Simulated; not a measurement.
# C3H2O2: molecular dynamics, part 2 of 2

Aim: follow the molecule's vibrations and see whether its bonds hold. The start is relaxed first. Runs: 150 steps of 0.5 fs under a Nosé-Hoover thermostat at 400 K; 150 steps of 0.5 fs under a Langevin thermostat, set from 200 K to 10 K by a schedule. SMILES of the start: C#COC=O.

RKS PBE0/6-31G.

## (6) Frames from the trajectory

Positions (Å) and forces (eV/Å):

```xyz
7
time_fs=9.5 T=279 dE=0.0900
C    -1.132   -0.034    1.575   -0.661    0.040    0.777
C    -0.120    0.022    0.935    1.262   -0.159   -1.828
O     0.937    0.019    0.095   -0.022   -0.024    0.015
C     0.792   -0.027   -1.334    0.119    0.568    0.654
O    -0.281   -0.034   -1.891    0.270   -0.185   -0.138
H    -1.974   -0.060    2.218   -0.135    0.002    0.055
H     1.816    0.040   -1.774   -0.833   -0.241    0.465
7
time_fs=19.0 T=261 dE=0.1459
C    -1.152   -0.044    1.523    1.826    0.217   -0.647
C    -0.070    0.034    0.937   -2.489   -0.347    0.698
O     0.965    0.021    0.095   -0.016    0.139    0.163
C     0.758   -0.019   -1.298    2.014   -0.306   -0.668
O    -0.300   -0.035   -1.876   -0.288    0.083    0.123
H    -2.046   -0.082    2.123    0.428    0.040   -0.249
H     1.804   -0.078   -1.754   -1.476    0.174    0.581
7
time_fs=28.0 T=291 dE=0.2101
C    -1.123   -0.045    1.461   -1.385   -0.013    0.960
C    -0.071    0.030    0.912    1.045   -0.005   -0.701
O     0.986    0.030    0.112   -0.076    0.140   -0.065
C     0.735   -0.023   -1.259    2.626   -0.719   -2.005
O    -0.323   -0.032   -1.847   -0.155    0.185    0.636
H    -2.043   -0.090    1.972   -0.355   -0.008    0.290
H     1.771   -0.150   -1.763   -1.701    0.418    0.884
7
time_fs=37.5 T=481 dE=0.1705
C    -1.137   -0.044    1.424   -1.014   -0.027    0.600
C    -0.080    0.019    0.872    0.969    0.086   -0.302
O     1.018    0.049    0.122   -0.258   -0.289   -0.706
C     0.755   -0.058   -1.281    1.704    0.631   -0.717
O    -0.352   -0.021   -1.775    0.521   -0.273    0.123
H    -2.083   -0.092    1.889   -0.259   -0.004    0.275
H     1.782   -0.074   -1.796   -1.664   -0.124    0.726
7
time_fs=47.0 T=398 dE=0.2600
C    -1.188   -0.042    1.407    2.742    0.130   -1.279
C    -0.083    0.009    0.840   -2.413    0.004    1.444
O     1.049    0.055    0.094   -0.442   -0.383    0.062
C     0.787   -0.058   -1.309    0.369    0.519    0.321
O    -0.360   -0.020   -1.686    0.077   -0.271   -1.054
H    -2.134   -0.085    1.921    0.502    0.024   -0.193
H     1.740   -0.103   -1.893   -0.836   -0.022    0.699
7
time_fs=56.0 T=370 dE=0.3012
C    -1.164   -0.037    1.363   -1.060   -0.037    0.942
C    -0.107    0.005    0.825    3.066    0.238   -1.478
O     1.046    0.043    0.079   -0.540   -0.060    1.321
C     0.796   -0.024   -1.283   -2.358   -0.316    0.798
O    -0.365   -0.032   -1.649    0.298    0.098   -1.256
H    -2.041   -0.070    1.927   -0.776   -0.033    0.387
H     1.669   -0.159   -1.846    1.369    0.109   -0.715
7
time_fs=65.5 T=405 dE=0.3252
C    -1.142   -0.030    1.345    0.000    0.030    0.392
C    -0.073    0.012    0.802   -0.717   -0.037    1.472
O     1.035    0.024    0.110    0.717    0.074   -0.336
C     0.766   -0.010   -1.253   -2.696   -0.114    0.599
O    -0.374   -0.044   -1.678    0.567    0.047   -0.500
H    -2.022   -0.058    1.917   -0.534   -0.009    0.212
H     1.655   -0.025   -1.742    2.662    0.011   -1.839
7
time_fs=75.0 T=464 dE=0.3524
C    -1.166   -0.021    1.382    2.177    0.120   -0.835
C    -0.047    0.017    0.861   -3.207   -0.301    2.090
O     1.052    0.008    0.130   -0.173    0.015   -1.246
C     0.755   -0.004   -1.280   -3.619    0.070    1.479
O    -0.374   -0.054   -1.745    1.032   -0.173    0.504
H    -2.121   -0.041    1.875    0.401    0.027   -0.134
H     1.611    0.149   -1.779    3.388    0.242   -1.859
```

Reading of run 1. Against a set 400 K the second half averages 363 K with a spread of 111 K. The conserved energy strays from its start by at most 0.74 meV/atom, 2.5 % of the mean kinetic energy, fair for a step of 0.5 fs. The bonds all hold.

## (7) Run 2

150 steps of 0.5 fs under a Langevin thermostat, set from 200 K to 10 K by a schedule, from the relaxed start.

input.yaml

```yaml
crystal:
  periodic: [false, false, false]
  atoms:
    - { symbol: C, position_ang: [-1.098943, -0.019317, 1.633666] }
    - { symbol: C, position_ang: [-0.162467, -0.002685, 0.872529] }
    - { symbol: O, position_ang: [0.91692, 0.017164, 0.090528] }
    - { symbol: C, position_ang: [0.792953, -0.004853, -1.308403] }
    - { symbol: O, position_ang: [-0.255947, -0.041538, -1.91157] }
    - { symbol: H, position_ang: [-1.931603, -0.033978, 2.295058] }
    - { symbol: H, position_ang: [1.800387, 0.017208, -1.717508] }
basis:
  gaussian: { orbitals: "6-31G" }
hamiltonian:
  xc: pbe0
md:
  timestep: 0.5
  n_steps: 150
  ensemble: nvt_langevin
  temperature: 200.0
  initial_velocities: maxwell_boltzmann
  seed: 64322
  friction: 0.02
  temperature_schedule:
    - { n_steps: 37, end_temperature: 200.0 }
    - { n_steps: 113, end_temperature: 10.0 }
```

The run is started by

```sh
$ dft run input.yaml --threads 1 --pin off --max-ram 2048MiB --backend cpu --events-out ev --progress --plain --runs-dir out
```

The program printed (excerpt; [...] marks lines left out):

```text
Warning: RAYON_NUM_THREADS=1 ignored (pool sized by the plan → 1); use --threads N
[...]
Functional definition: PBE0
[...]
670 factors; integrals over basis functions are off by at most 2.2e-4 eV
[...]
mean field -7223.85535948 eV, -265.4717879559 hartree, gradient 2.8e-5 eV, S^2 0.000000; 0 other end points of the search recorded, 0 dependent functions left out
[...]
reference -7223.85537429 eV, -265.4717885001 hartree; 18, 18 occupied and 31, 31 virtual orbitals, 670 factors
md step     0: t =     0.00 fs  T =   171.4 K (target 200.0 K)  F+E_penalty+E_count = -7223.85535948 eV  E_kin = 0.155112 eV  (26 SCF iters)
[...]
md step    18: t =     9.00 fs  T =    52.4 K (target 200.0 K)  F+E_penalty+E_count = -7223.75704625 eV  E_kin = 0.047370 eV  (26 SCF iters)
[...]
md step    36: t =    18.00 fs  T =    75.3 K (target 200.0 K)  F+E_penalty+E_count = -7223.78407278 eV  E_kin = 0.068121 eV  (26 SCF iters)
[...]
md step    54: t =    27.00 fs  T =    74.8 K (target 172.3 K)  F+E_penalty+E_count = -7223.80223955 eV  E_kin = 0.067656 eV  (27 SCF iters)
[...]
md step    72: t =    36.00 fs  T =    85.1 K (target 142.0 K)  F+E_penalty+E_count = -7223.80957551 eV  E_kin = 0.076959 eV  (26 SCF iters)
md step    73: t =    36.50 fs  T =    92.9 K (target 140.3 K)  F+E_penalty+E_count = -7223.81235319 eV  E_kin = 0.084078 eV  (27 SCF iters)
md step    74: t =    37.00 fs  T =    78.5 K (target 138.6 K)  F+E_penalty+E_count = -7223.81427571 eV  E_kin = 0.071040 eV  (26 SCF iters)
```

## (8) The log goes on: dynamics from the start

The log, continued (excerpt; [...] marks lines left out):

```text
md step    75: t =    37.50 fs  T =    80.5 K (target 136.9 K)  F+E_penalty+E_count = -7223.81495988 eV  E_kin = 0.072832 eV  (27 SCF iters)
[...]
md step    94: t =    47.00 fs  T =    96.2 K (target 105.0 K)  F+E_penalty+E_count = -7223.82492177 eV  E_kin = 0.087007 eV  (26 SCF iters)
[...]
md step   113: t =    56.50 fs  T =    85.3 K (target 73.1 K)  F+E_penalty+E_count = -7223.81964560 eV  E_kin = 0.077188 eV  (26 SCF iters)
[...]
md step   132: t =    66.00 fs  T =    69.6 K (target 41.1 K)  F+E_penalty+E_count = -7223.80716084 eV  E_kin = 0.062943 eV  (26 SCF iters)
[...]
md step   149: t =    74.50 fs  T =    63.5 K (target 12.5 K)  F+E_penalty+E_count = -7223.81614327 eV  E_kin = 0.057457 eV  (26 SCF iters)
[...]
md step   150: t =    75.00 fs  T =    62.1 K (target 10.8 K)  F+E_penalty+E_count = -7223.81690388 eV  E_kin = 0.056194 eV  (27 SCF iters)
Total energy: -7223.81691865 eV, -265.4703752815 hartree
Atom 0 at    -1.014967    -0.057132     1.756636 Å, force    -0.455527     0.256442     0.061499 eV/Å
Atom 1 at    -0.164030    -0.000963     0.904754 Å, force    -0.011630    -0.270232     0.305710 eV/Å
Atom 2 at     0.927519    -0.042818     0.163206 Å, force     0.524685     0.175684    -0.217262 eV/Å
Atom 3 at     0.902810     0.018440    -1.229630 Å, force     0.252100    -0.232779    -0.303651 eV/Å
Atom 4 at    -0.100054     0.040874    -1.908422 Å, force    -0.059307     0.107910     0.003270 eV/Å
Atom 5 at    -1.833118     0.003132     2.433678 Å, force     0.029654    -0.093027     0.029783 eV/Å
Atom 6 at     1.943664     0.001663    -1.575448 Å, force    -0.279975     0.056002     0.120651 eV/Å
Dipole moment:     0.232121     0.020590     0.134412 e Å
```

Wall time 3.8 min (1 thread of Arm Neoverse V2, shared host); peak memory 0.1 GiB.

## (9) Frames and traces

One step in 11; energies are changes from step 0:

```tsv
time (fs)	T (K)	potential energy change (meV/atom)
0.0	171	0.0
5.5	115	6.2
11.0	95	8.6
16.5	118	3.9
22.0	61	9.4
27.5	62	8.2
33.0	62	8.2
38.5	84	5.9
44.0	69	6.2
49.5	69	5.2
55.0	85	5.3
60.5	78	7.1
66.0	70	6.9
71.5	39	8.9
75.0	62	5.5
```

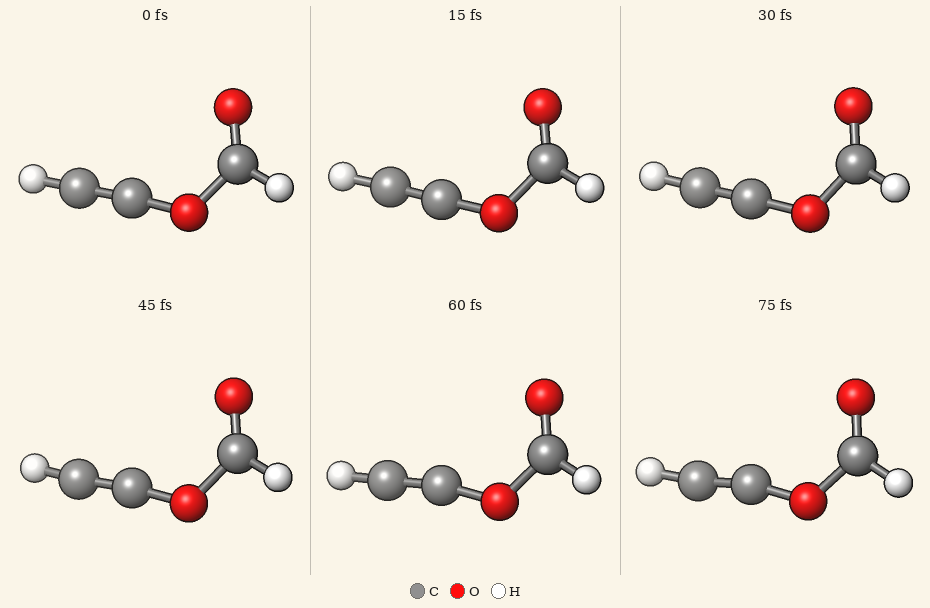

Six frames of the run, seen from a chosen angle. Sticks join atoms within a bonding distance in each frame.

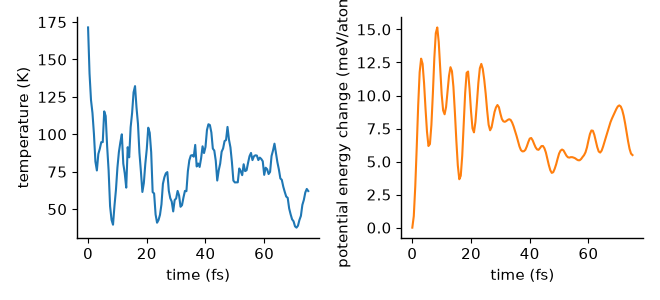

Traces against time; each panel has its own scale.

## (10) Positions and forces

Positions (Å) and forces (eV/Å):

```xyz
7
time_fs=9.5 T=63 dE=0.0841
C    -1.105   -0.032    1.603    0.782    0.115   -0.524
C    -0.132   -0.005    0.878   -1.576   -0.071    0.806
O     0.912    0.019    0.099    1.381    0.055   -1.191
C     0.819    0.022   -1.336   -2.422   -0.148    1.296
O    -0.259   -0.031   -1.905    1.106    0.072    0.009
H    -1.948    0.007    2.237   -0.257   -0.064    0.220
H     1.813    0.076   -1.689    0.986    0.042   -0.616
7
time_fs=19.0 T=67 dE=0.0827
C    -1.097   -0.044    1.593   -0.073    0.242    0.230
C    -0.128    0.012    0.884    0.839   -0.163   -0.925
O     0.953    0.019    0.080   -0.456    0.200    0.285
C     0.810    0.054   -1.323   -1.143   -0.511    0.962
O    -0.228   -0.023   -1.925   -0.741    0.155   -0.160
H    -1.917    0.038    2.252   -0.314   -0.125    0.198
H     1.762    0.076   -1.742    1.888    0.202   -0.590
7
time_fs=28.0 T=57 dE=0.0612
C    -1.081   -0.040    1.607    0.386    0.232   -0.277
C    -0.122    0.024    0.877    0.618   -0.332   -0.547
O     0.968    0.003    0.072   -0.979    0.275    1.020
C     0.820    0.062   -1.304   -0.830   -0.404   -0.722
O    -0.217   -0.001   -1.943    0.323    0.182    0.628
H    -1.926    0.010    2.230   -0.393   -0.072    0.338
H     1.805    0.114   -1.701    0.874    0.119   -0.440
7
time_fs=37.5 T=80 dE=0.0404
C    -1.065   -0.019    1.634    0.328    0.045   -0.385
C    -0.120    0.004    0.878   -0.607   -0.205    0.607
O     0.960   -0.006    0.114   -0.188    0.190   -0.831
C     0.828    0.062   -1.312    0.159   -0.008    0.333
O    -0.205    0.019   -1.946    0.487    0.040    0.504
H    -1.925   -0.030    2.254   -0.083    0.008    0.131
H     1.859    0.166   -1.645   -0.094   -0.069   -0.359
7
time_fs=47.0 T=96 dE=0.0304
C    -1.040   -0.001    1.683   -0.169   -0.169   -0.106
C    -0.133   -0.017    0.891    0.249   -0.010   -0.114
O     0.953   -0.015    0.126    0.165    0.148   -0.805
C     0.856    0.062   -1.297    0.165    0.027    0.284
O    -0.173    0.049   -1.931   -0.130   -0.004    0.165
H    -1.891   -0.081    2.303   -0.201    0.094    0.261
H     1.867    0.143   -1.706   -0.079   -0.087    0.315
7
time_fs=56.0 T=83 dE=0.0361
C    -1.034   -0.011    1.727    0.482   -0.140   -0.545
C    -0.151   -0.015    0.895    0.192   -0.076    0.135
O     0.954   -0.022    0.119   -0.477    0.135    0.658
C     0.877    0.062   -1.265    0.428    0.085   -0.738
O    -0.148    0.057   -1.914    0.040    0.017    0.114
H    -1.826   -0.080    2.432   -0.059    0.098    0.008
H     1.910    0.138   -1.665   -0.606   -0.118    0.368
7
time_fs=65.5 T=71 dE=0.0457
C    -1.019   -0.041    1.746   -0.502    0.149    0.250
C    -0.167   -0.002    0.895    0.384   -0.226   -0.038
O     0.934   -0.034    0.150    0.348    0.222   -0.332
C     0.905    0.049   -1.262    0.308   -0.249    0.522
O    -0.120    0.051   -1.901    0.048    0.128   -0.369
H    -1.810   -0.015    2.463    0.118   -0.045   -0.148
H     1.961    0.068   -1.599   -0.702    0.021    0.115
7
time_fs=75.0 T=62 dE=0.0385
C    -1.015   -0.057    1.757   -0.456    0.256    0.061
C    -0.164   -0.001    0.905   -0.012   -0.270    0.306
O     0.927   -0.043    0.163    0.525    0.176   -0.217
C     0.903    0.018   -1.230    0.252   -0.233   -0.304
O    -0.100    0.041   -1.908   -0.059    0.108    0.003
H    -1.833    0.003    2.434    0.030   -0.093    0.030
H     1.944    0.002   -1.575   -0.280    0.056    0.121
```

Reading of run 2. Under a schedule from 200 to 10 K over 75 fs, the atoms average 49 K over the last tenth of the run. Such a rate, of order 10^15 K/s, is far beyond any furnace or quench, and the atoms lag the set-point. The bonding pattern survives the run.

## (11) Outcome

The summary covers parts 1 to 2.

```
                                     quantity                                    value
                      relaxation of the start                  5 moves, 0.429 eV lower
                                run 1: length                      150 steps of 0.5 fs
      run 1: temperature, first and last step                            400 and 464 K
              run 1: temperature, second half            mean 363 K, from 135 to 634 K
         run 1: potential energy, second half  +46 meV/atom from this run's first step
run 1: largest change of the conserved energy                            0.74 meV/atom
                run 1: bonds formed or broken                                        0
                                run 2: length                      150 steps of 0.5 fs
      run 2: temperature, first and last step                             171 and 62 K
              run 2: temperature, second half              mean 76 K, from 38 to 107 K
         run 2: potential energy, second half   +6 meV/atom from this run's first step
                run 2: bonds formed or broken                                        0
```

**Reading.** Mean temperatures of the second halves: 363 K, 76 K. No bond formed or broke in any run. 75 fs on 7 atoms is far too short and small for converged averages. The nuclei move classically, without zero-point motion, which matters most for hydrogen. In so small a basis the energies are only a sketch.
